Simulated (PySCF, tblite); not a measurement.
# C3H3F3O: bond homolysis, EPR parameters, part 3 of 4

tblite 0.8.0 and PySCF 2.14.0. Atoms count from 0. The steps go on from the part before.

## (17) Single point (C₃H₃F₂O radical): M06-2X/def2-TZVP

Geometry: PBE0-D3(BJ)/def2-SVP.

What the job is given:

```
{"job": {"kind": "sp", "xc": "M06-2X", "basis": "def2-TZVP", "grid": 3}, "charge": 0, "multiplicity": 2}
C      1.204288    -0.085917    -0.379388
F      1.981255    -0.839470    -1.137692
F      1.571266    -0.147082     0.887067
C     -0.240958    -0.148413    -0.651508
C     -1.213348     0.332552     0.330413
O     -1.021976    -1.045362     0.130184
H     -0.485215    -0.118344    -1.720610
H     -0.855298     0.729349     1.288636
H     -2.164990     0.745308    -0.028124
```

Output:

```text
coarse grid: 38736 points
cycle   1  E = -390.7970120452  dE =  1.264e+00  |g| = 6.006e-01  |ddm| = 1.981e+00
cycle   2  E = -390.6997909427  dE =  9.722e-02  |g| = 8.385e-01  |ddm| = 9.634e-01
cycle   3  E = -390.9373066603  dE = -2.375e-01  |g| = 6.809e-02  |ddm| = 4.728e-01
cycle   4  E = -390.9390701870  dE = -1.764e-03  |g| = 3.947e-02  |ddm| = 6.748e-02
cycle   5  E = -390.9397610795  dE = -6.909e-04  |g| = 1.279e-02  |ddm| = 4.065e-02
cycle   6  E = -390.9398823259  dE = -1.212e-04  |g| = 4.709e-03  |ddm| = 2.176e-02
cycle   7  E = -390.9399106779  dE = -2.835e-05  |g| = 1.690e-03  |ddm| = 1.216e-02
cycle   8  E = -390.9399140474  dE = -3.370e-06  |g| = 6.276e-04  |ddm| = 4.657e-03
final grid: 114384 points
cycle   9  E = -390.9407830862  dE = -7.962e-06  |g| = 1.475e-03  |ddm| = 8.509e-03
cycle  10  E = -390.9407833035  dE = -2.173e-07  |g| = 1.371e-03  |ddm| = 2.052e-03
cycle  11  E = -390.9407838599  dE = -5.564e-07  |g| = 2.060e-04  |ddm| = 8.195e-04
cycle  12  E = -390.9407838814  dE = -2.149e-08  |g| = 1.288e-04  |ddm| = 2.388e-04
cycle  13  E = -390.9407838904  dE = -9.049e-09  |g| = 4.041e-05  |ddm| = 1.373e-04
converged SCF energy = -390.9407838904
```

Wall time 38 s (1 thread of Arm Neoverse V2, shared host); peak memory 0.87 GiB.

## (18) Relaxing the molecule with GFN2-xTB

This step treats CF₃ radical, labelled `F[C](F)F` (the label fixes atoms and charge, not where charge and spin sit).

What the job is given:

```
{"job": {"kind": "relax", "xc": "GFN2-xTB", "basis": "xTB"}, "charge": 0, "multiplicity": 2}
F      1.287200     0.587800     1.180500
C      1.202900    -0.024000    -0.010700
F      1.780100     0.753300    -0.909200
F      1.958000    -1.117900     0.078800
```

Output:

```text
step      E/eV     max force
  0    -442.04904    2.218
  1    -442.12149    1.060
  2    -442.17344    0.494
  3    -442.18324    0.122
  4    -442.18362    0.021
  5    -442.18364    0.014
  6    -442.18365    0.013
  7    -442.18366    0.008
```

Relaxation path:

```tsv
step	energy from step 0 (eV)	largest force (eV/Å)
0	0.0000	2.2185
1	-0.0725	1.0597
2	-0.1244	0.4937
3	-0.1342	0.1223
4	-0.1346	0.0214
5	-0.1346	0.0136
6	-0.1346	0.0132
7	-0.1346	0.0082
```

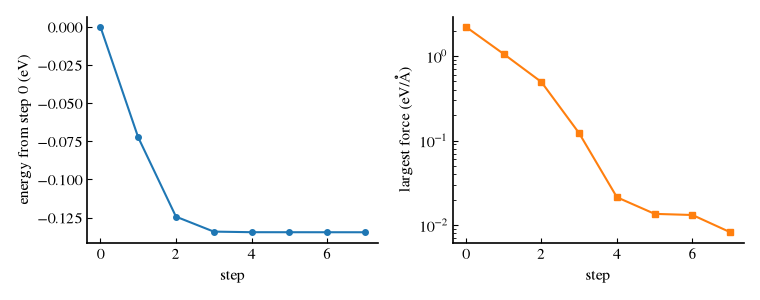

Energy and largest force along the relaxation.

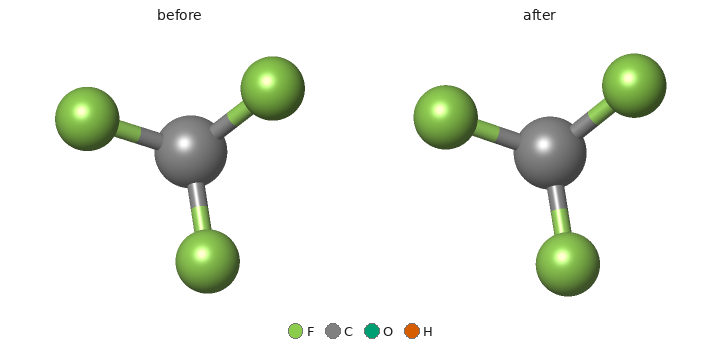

Before and after, at one scale.

Close pairs (by a distance rule), those that changed most:

```tsv
bond	before (Å)	after (Å)	change (Å)
F0–C1	1.342	1.320	-0.022
C1–F3	1.332	1.320	-0.012
C1–F2	1.321	1.320	-0.001
```

The end geometry stands in the next job.

## (19) Harmonic vibrations with GFN2-xTB

What the job is given:

```
{"job": {"kind": "ir", "xc": "GFN2-xTB", "basis": "xTB"}, "charge": 0, "multiplicity": 2}
F      1.250637     0.596758     1.187626
C      1.288812    -0.011262     0.016358
F      1.752919     0.774185    -0.937791
F      1.935928    -1.160538     0.073227
```

Output:

```text
mode    cm-1     km/mol
  1     435.7     12.70
  2     435.9     12.71
  3     532.1     28.13
  4    1014.0      8.56
  5    1206.4    342.33
  6    1206.6    342.39
ZPE 28.895  H(298)-E 40.967  G(298)-E -38.870 kJ/mol  S 267.77 J/(mol K)
```

The strongest bands and the atoms that carry them (share of the mass-weighted mode):

```tsv
cm⁻¹	km/mol	atoms
436	12.7	F0 36 %, F2 33 %, F3 22 %
436	12.7	F3 39 %, F2 28 %, F0 24 %
532	28.1	C1 46 %, F3 18 %, F2 18 %, F0 18 %
1014	8.6	C1 36 %, F0 21 %, F2 21 %, F3 21 %
1206	342.3	C1 71 %, F0 16 %, F3 13 %
1207	342.4	C1 71 %, F2 19 %
```

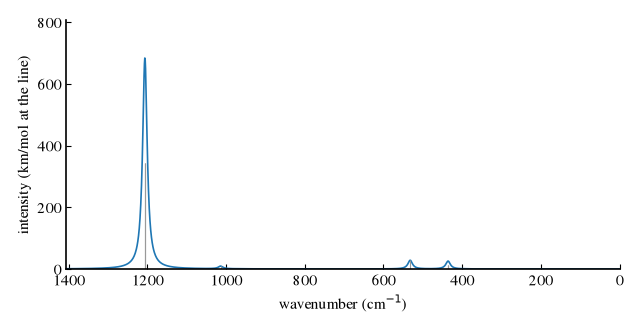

The infrared spectrum from these modes, unscaled. Lines are broadened to a width of 14 cm⁻¹ (Lorentzian).

## (20) Relaxing the molecule at PBE0-D3(BJ)/def2-SVP

This step treats CF₃ radical, labelled `F[C](F)F` (the label fixes atoms and charge, not where charge and spin sit).

What the job is given:

```
{"job": {"xc": "PBE0", "basis": "def2-SVP", "d3": "d3bj", "grid": 1, "kind": "geom"}, "charge": 0, "multiplicity": 2}
F      1.250637     0.596758     1.187626
C      1.288812    -0.011262     0.016358
F      1.752919     0.774185    -0.937791
F      1.935928    -1.160538     0.073227
```

Output:

```text
step   0  E = -336.98246899  max force = 0.011586
step   1  E = -336.98201579  max force = 0.019345
step   2  E = -336.98294867  max force = 0.004265
step   3  E = -336.98298721  max force = 0.000395
step   4  E = -336.98298984  max force = 0.000183
optimisation converged
```

Wall time 5.3 s (1 thread of Arm Neoverse V2, shared host).

The steps of the relaxation: (the energy doesn't fall at every step)

```tsv
step	energy from step 0 (eV)	largest force component (eV/Å)
0	0.0000	0.5958
1	0.0123	0.9948
2	-0.0131	0.2193
3	-0.0141	0.0203
4	-0.0142	0.0094
```

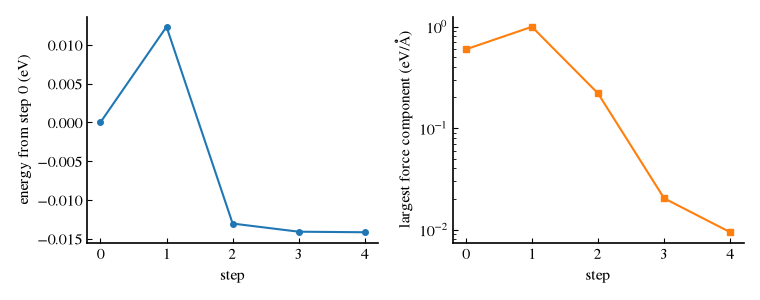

Energy and force, step by step.

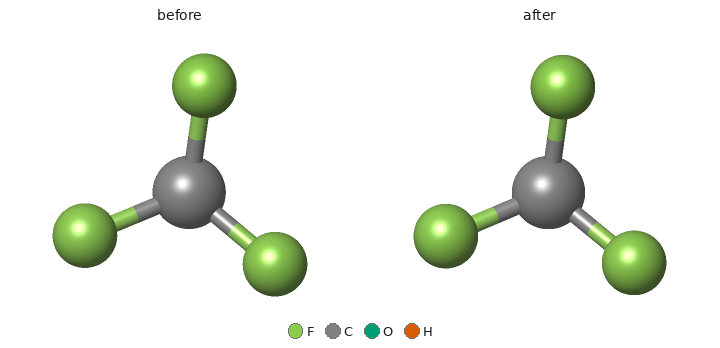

Before and after, at one scale.

Close pairs (by a distance rule), those that changed most:

```tsv
bond	before (Å)	after (Å)	change (Å)
F0–C1	1.320	1.311	-0.010
C1–F2	1.320	1.311	-0.010
C1–F3	1.320	1.311	-0.009
```

Where it ended (Å):

```
F     1.25465    0.58309    1.17924
C     1.27970   -0.01541    0.01348
F     1.74874    0.77475   -0.92100
F     1.94520   -1.14330    0.06770
```

```tsv
at the end point	value
point group (found at 0.08 Å tolerance)	C3v
rotational constants (GHz, main isotopes)	10.966, 10.958, 5.668
dipole moment (D)	0.23
⟨S²⟩	0.752
```

## (21) Geometry optimisation with GFN2-xTB

This step treats C2H3O radical, labelled `[CH]1CO1` (the label fixes atoms and charge, not where charge and spin sit).

What the job is given:

```
{"job": {"kind": "relax", "xc": "GFN2-xTB", "basis": "xTB"}, "charge": 0, "multiplicity": 2}
C     -0.184100    -0.378700    -0.384500
C     -1.342200     0.364500     0.166800
O     -0.970200    -0.947400     0.631300
H     -0.272900    -0.810000    -1.398300
H     -1.147800     1.160000     0.917600
H     -2.265500     0.433300    -0.405800
```

Output:

```text
step      E/eV     max force
  0    -265.02853    2.536
  1    -265.13338    0.901
  2    -265.15497    0.376
  3    -265.16305    0.394
  4    -265.17086    0.352
  5    -265.17964    0.421
  6    -265.18781    0.350
  7    -265.19204    0.201
  8    -265.19428    0.151
  9    -265.19573    0.129
 10    -265.19668    0.092
 11    -265.19709    0.044
 12    -265.19719    0.031
 13    -265.19723    0.021
 14    -265.19725    0.015
 15    -265.19727    0.010
```

Along the way:

```tsv
step	energy from step 0 (eV)	largest force (eV/Å)
0	0.0000	2.5364
1	-0.1048	0.9009
2	-0.1264	0.3762
3	-0.1345	0.3937
4	-0.1423	0.3518
5	-0.1511	0.4206
6	-0.1593	0.3504
7	-0.1635	0.2012
8	-0.1658	0.1507
9	-0.1672	0.1287
10	-0.1682	0.0922
11	-0.1686	0.0445
12	-0.1687	0.0307
13	-0.1687	0.0210
14	-0.1687	0.0147
15	-0.1687	0.0100
```

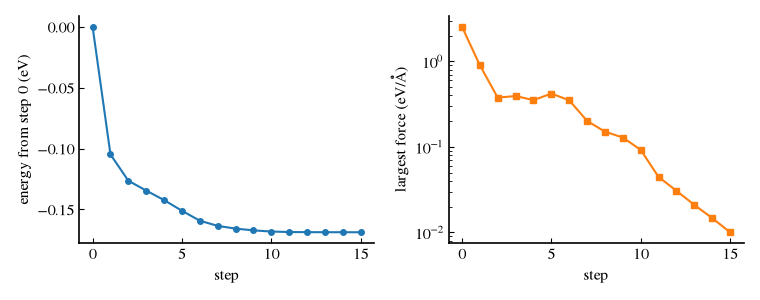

Energy and force, step by step.

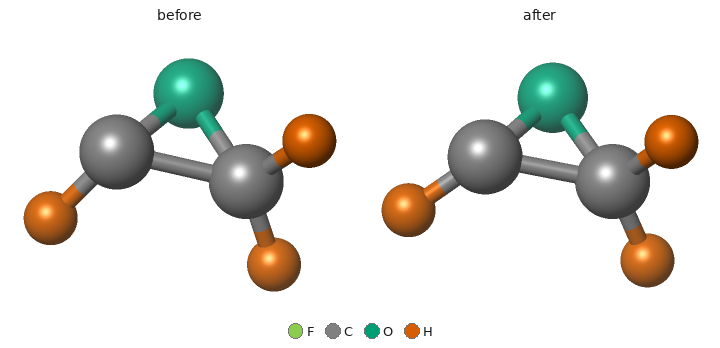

The geometry before (left) and after (right).

Close pairs (by a distance rule), those that changed most:

```tsv
bond	before (Å)	after (Å)	change (Å)
C0–O2	1.405	1.353	-0.051
C0–C1	1.482	1.447	-0.036
C0–H3	1.105	1.074	-0.031
C1–H4	1.111	1.083	-0.028
C1–O2	1.441	1.427	-0.014
C1–H5	1.089	1.085	-0.003
```

The next job starts from the end point, and lists it.

## (22) Harmonic vibrations with GFN2-xTB

What the job is given:

```
{"job": {"kind": "ir", "xc": "GFN2-xTB", "basis": "xTB"}, "charge": 0, "multiplicity": 2}
C     -0.260562    -0.380554    -0.412404
C     -1.347926     0.376068     0.169425
O     -0.987451    -0.941484     0.581835
H     -0.149856    -0.840069    -1.376977
H     -1.122616     1.157294     0.884081
H     -2.314273     0.450446    -0.318872
```

Output:

```text
mode    cm-1     km/mol
  1     773.6     13.06
  2     910.5     28.49
  3     979.6     28.09
  4    1011.1      3.98
  5    1039.1     22.58
  6    1091.0      7.71
  7    1126.3      6.49
  8    1399.1     10.01
  9    1496.9     23.67
 10    3017.8     33.64
 11    3055.8     16.77
 12    3077.8     23.49
ZPE 113.517  H(298)-E 124.235  G(298)-E 49.067 kJ/mol  S 252.12 J/(mol K)
```

The strongest bands and the atoms that carry them (share of the mass-weighted mode):

```tsv
cm⁻¹	km/mol	atoms
774	13.1	H3 68 %, H5 15 %, H4 11 %
910	28.5	O2 28 %, H3 27 %, C1 27 %, C0 16 %
980	28.1	H3 27 %, H5 22 %, C1 22 %, O2 14 %
1039	22.6	H4 44 %, C0 21 %, H5 12 %
1497	23.7	C1 29 %, C0 25 %, H5 16 %, H4 15 %
3018	33.6	H5 93 %
3056	16.8	H4 90 %
3078	23.5	H3 89 %
```

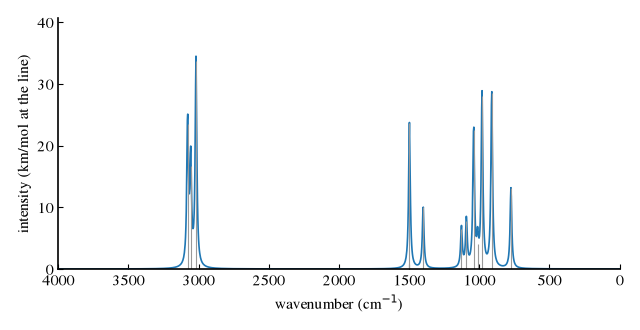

The infrared spectrum from these modes, unscaled. Lines are broadened to a width of 14 cm⁻¹ (Lorentzian).

## (23) Relaxing the molecule at PBE0-D3(BJ)/def2-SVP

This step treats C₂H₃O radical, labelled `[CH]1CO1` (the label fixes atoms and charge, not where charge and spin sit).

The job, as its differences from that of step 22:

```diff
@@ -1,2 +1,2 @@
-{"job": {"kind": "ir", "xc": "GFN2-xTB", "basis": "xTB"}, "charge": 0, "multiplicity": 2}
+{"job": {"xc": "PBE0", "basis": "def2-SVP", "d3": "d3bj", "grid": 1, "kind": "geom"}, "charge": 0, "multiplicity": 2}
 C     -0.260562    -0.380554    -0.412404
```

Output:

```text
step   0  E = -152.82885209  max force = 0.014369
step   1  E = -152.82963820  max force = 0.002347
step   2  E = -152.82965856  max force = 0.000190
step   3  E = -152.82966556  max force = 0.000596
step   4  E = -152.82966429  max force = 0.000952
step   5  E = -152.82966663  max force = 0.000402
step   6  E = -152.82966543  max force = 0.000155
optimisation converged
```

Wall time 7.5 s (1 thread of Arm Neoverse V2, shared host).

Step by step:

```tsv
step	energy from step 0 (eV)	largest force component (eV/Å)
0	0.0000	0.7389
1	-0.0214	0.1207
2	-0.0219	0.0098
3	-0.0221	0.0306
4	-0.0221	0.0490
5	-0.0222	0.0207
6	-0.0221	0.0080
```

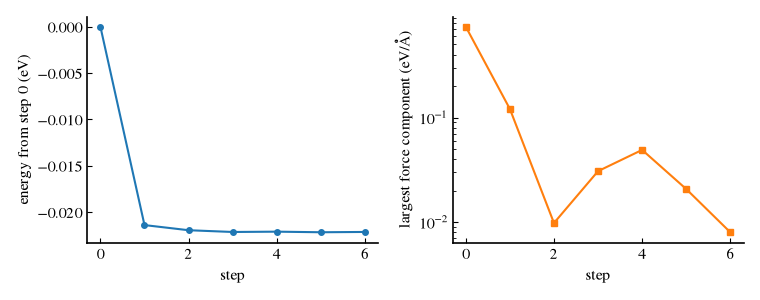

Energy and force, step by step.

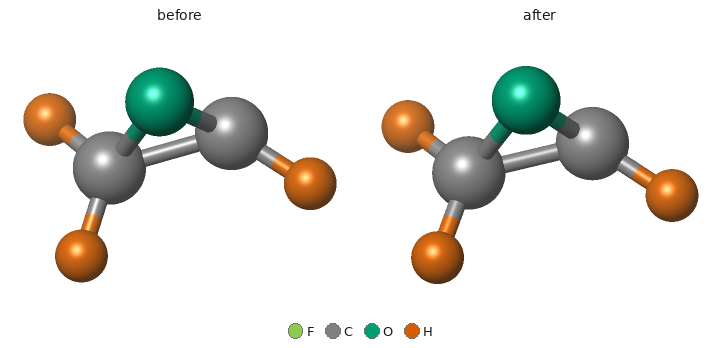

Before and after, at one scale.

Close pairs (by a distance rule), those that changed most:

```tsv
bond	before (Å)	after (Å)	change (Å)
C0–H3	1.074	1.098	+0.024
C1–O2	1.427	1.444	+0.017
C1–H4	1.083	1.097	+0.014
C1–H5	1.085	1.098	+0.013
C0–O2	1.353	1.352	-0.001
C0–C1	1.447	1.446	-0.001
```

Final coordinates:

```tsv
atom	x (Å)	y (Å)	z (Å)
C0	-0.2670	-0.3270	-0.4637
C1	-1.3584	0.3622	0.1880
O2	-0.8640	-0.9340	0.5872
H3	-0.1740	-0.8117	-1.4441
H4	-1.1437	1.1794	0.8876
H5	-2.3752	0.3492	-0.2257
```

```tsv
at the end point	value
point group (found at 0.08 Å tolerance)	C1
rotational constants (GHz, main isotopes)	30.453, 23.989, 15.195
dipole moment (D)	1.65
⟨S²⟩	0.753
```

## (24) Single point (CF3 radical): M06-2X/def2-TZVP

Geometry: PBE0-D3(BJ)/def2-SVP.

What the job is given:

```
{"job": {"kind": "sp", "xc": "M06-2X", "basis": "def2-TZVP", "grid": 3}, "charge": 0, "multiplicity": 2}
F      1.254649     0.583091     1.179242
C      1.279702    -0.015405     0.013478
F      1.748744     0.774753    -0.921003
F      1.945201    -1.143297     0.067704
```

Output:

```text
coarse grid: 21080 points
cycle   1  E = -337.4775732866  dE =  7.270e-01  |g| = 5.739e-01  |ddm| = 1.449e+00
cycle   2  E = -337.4611267660  dE =  1.645e-02  |g| = 6.802e-01  |ddm| = 7.489e-01
cycle   3  E = -337.5980501691  dE = -1.369e-01  |g| = 4.783e-02  |ddm| = 2.758e-01
cycle   4  E = -337.5990294552  dE = -9.793e-04  |g| = 1.509e-02  |ddm| = 4.220e-02
cycle   5  E = -337.5992621723  dE = -2.327e-04  |g| = 4.088e-03  |ddm| = 3.688e-02
cycle   6  E = -337.5992897593  dE = -2.759e-05  |g| = 1.111e-03  |ddm| = 1.171e-02
cycle   7  E = -337.5992914453  dE = -1.686e-06  |g| = 2.882e-04  |ddm| = 2.376e-03
final grid: 56904 points
cycle   8  E = -337.5998494588  dE = -3.998e-06  |g| = 1.316e-03  |ddm| = 4.047e-03
cycle   9  E = -337.5998496265  dE = -1.678e-07  |g| = 1.138e-03  |ddm| = 1.098e-03
cycle  10  E = -337.5998499397  dE = -3.132e-07  |g| = 1.769e-04  |ddm| = 4.280e-04
cycle  11  E = -337.5998499526  dE = -1.289e-08  |g| = 5.654e-05  |ddm| = 1.176e-04
cycle  12  E = -337.5998499552  dE = -2.614e-09  |g| = 1.549e-05  |ddm| = 6.264e-05
converged SCF energy = -337.5998499552
```

Wall time 8.9 s (1 thread of Arm Neoverse V2, shared host).

## (25) Single point (C2H3O radical): M06-2X/def2-TZVP

Geometry: PBE0-D3(BJ)/def2-SVP.

What the job is given:

```
{"job": {"kind": "sp", "xc": "M06-2X", "basis": "def2-TZVP", "grid": 3}, "charge": 0, "multiplicity": 2}
C     -0.266960    -0.326979    -0.463662
C     -1.358400     0.362226     0.188047
O     -0.863992    -0.933969     0.587198
H     -0.174036    -0.811685    -1.444124
H     -1.143702     1.179355     0.887628
H     -2.375231     0.349179    -0.225711
```

Output:

```text
coarse grid: 22960 points
cycle   1  E = -153.0575738806  dE =  5.458e-01  |g| = 3.472e-01  |ddm| = 1.301e+00
cycle   2  E = -153.0168290003  dE =  4.074e-02  |g| = 5.096e-01  |ddm| = 4.509e-01
cycle   3  E = -153.1086545749  dE = -9.183e-02  |g| = 3.489e-02  |ddm| = 2.492e-01
cycle   4  E = -153.1093760968  dE = -7.215e-04  |g| = 1.105e-02  |ddm| = 3.920e-02
cycle   5  E = -153.1095223400  dE = -1.462e-04  |g| = 5.963e-03  |ddm| = 1.877e-02
cycle   6  E = -153.1095574301  dE = -3.509e-05  |g| = 2.476e-03  |ddm| = 8.321e-03
cycle   7  E = -153.1095685752  dE = -1.115e-05  |g| = 9.872e-04  |ddm| = 5.887e-03
cycle   8  E = -153.1095700536  dE = -1.478e-06  |g| = 4.857e-04  |ddm| = 1.906e-03
final grid: 71744 points
cycle   9  E = -153.1099325292  dE = -5.023e-06  |g| = 6.753e-04  |ddm| = 5.690e-03
cycle  10  E = -153.1099327818  dE = -2.526e-07  |g| = 6.560e-04  |ddm| = 9.881e-04
cycle  11  E = -153.1099329573  dE = -1.755e-07  |g| = 1.948e-04  |ddm| = 4.187e-04
cycle  12  E = -153.1099330110  dE = -5.375e-08  |g| = 1.355e-04  |ddm| = 3.292e-04
cycle  13  E = -153.1099330265  dE = -1.553e-08  |g| = 3.994e-05  |ddm| = 1.578e-04
cycle  14  E = -153.1099330313  dE = -4.813e-09  |g| = 1.407e-05  |ddm| = 1.311e-04
converged SCF energy = -153.1099330313
```

Run time: 10 s. Hardware: 1 thread of Arm Neoverse V2, shared host.

## (26) Bond homolysis: M06-2X/def2-TZVP

This step combines the energies above: geometries from PBE0-D3(BJ)/def2-SVP, zero-point and thermal terms from GFN2-xTB.

What the job is given:

```
{"job": {"kind": "bd", "cap": 6, "geom": {"xc": "PBE0", "basis": "def2-SVP", "d3": "d3bj", "grid": 1}, "level": {"xc": "M06-2X", "basis": "def2-TZVP", "grid": 3}}, "charge": 0, "multiplicity": 1}
F      1.270987     0.593883     1.185817
C      1.213651    -0.032689     0.012340
F      1.762696     0.760927    -0.912423
F      1.960493    -1.132523     0.099394
C     -0.200364    -0.372552    -0.379207
C     -1.331424     0.355846     0.189822
O     -0.987639    -0.939767     0.628108
H     -0.270453    -0.824605    -1.377729
H     -1.144558     1.163809     0.906244
H     -2.254491     0.434989    -0.397001
```

Output (the driver's rows laid out field by field):

```text
homolysis bond by bond, M06-2X/def2-TZVP // PBE0-D3(BJ)/def2-SVP

row 1
  atoms                   4 7
  elements                C H
  length                  1.0983
  fragments               formula C3H2F3O, charge 0, multiplicity 2, smiles FC(F)(F)[C]1CO1, kept yes, pieces 1, point_group C1, largest_spin C 0.821; formula H, charge 0, multiplicity 2, smiles [H], kept yes, pieces 1
  electronic              467.55
  zero_kelvin             434.81
  enthalpy                441.32
  free_energy             404.46

row 2
  atoms                   5 8
  elements                C H
  length                  1.0959
  fragments               formula C3H2F3O, charge 0, multiplicity 2, smiles FC(F)(F)[C@@H]1[CH]O1, kept yes, pieces 1, point_group C1, largest_spin C 0.868; formula H, charge 0, multiplicity 2, smiles [H], kept yes, pieces 1
  electronic              467.15
  zero_kelvin             432.85
  enthalpy                439.1
  free_energy             403.12

row 3
  atoms                   0 1
  elements                F C
  length                  1.3315
  fragments               formula F, charge 0, multiplicity 2, smiles [F], kept yes, pieces 1; formula C3H3F2O, charge 0, multiplicity 2, smiles F[C](F)[C@@H]1CO1, kept yes, pieces 1, point_group C1, largest_spin C 0.819
  electronic              534.77
  zero_kelvin             522.38
  enthalpy                527.26
  free_energy             481.34

row 4
  atoms                   1 4
  elements                C C
  length                  1.5061
  fragments               formula CF3, charge 0, multiplicity 2, smiles F[C](F)F, kept yes, pieces 1, point_group C3v, largest_spin C 0.805; formula C2H3O, charge 0, multiplicity 2, smiles [CH]1CO1, kept yes, pieces 1, point_group C1, largest_spin C 0.865
  electronic              442.18
  zero_kelvin             426.71
  enthalpy                430.15
  free_energy             374.83
```

Run time: 7.4 min. Hardware: 1 thread of Arm Neoverse V2, shared host.

Some single points behind these values are not shown above.

Dissociation energies (kJ/mol, gas phase, 298 K for the thermal columns):

```tsv
bond	fragments	electronic	enthalpy	free energy
C4–H7	FC(F)(F)[C]1CO1 + [H]	467.6	441.3	404.5
C5–H8	FC(F)(F)[C@@H]1[CH]O1 + [H]	467.1	439.1	403.1
F0–C1	[F] + F[C](F)[C@@H]1CO1	534.8	527.3	481.3
C1–C4	F[C](F)F + [CH]1CO1	442.2	430.1	374.8
```

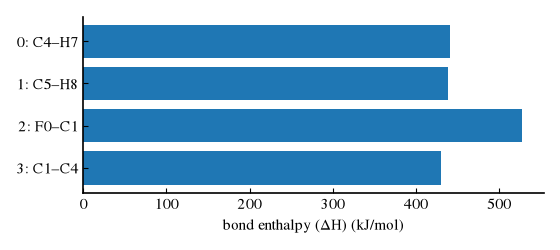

Dissociation energies, as enthalpies.

[end of part 3 of 4]
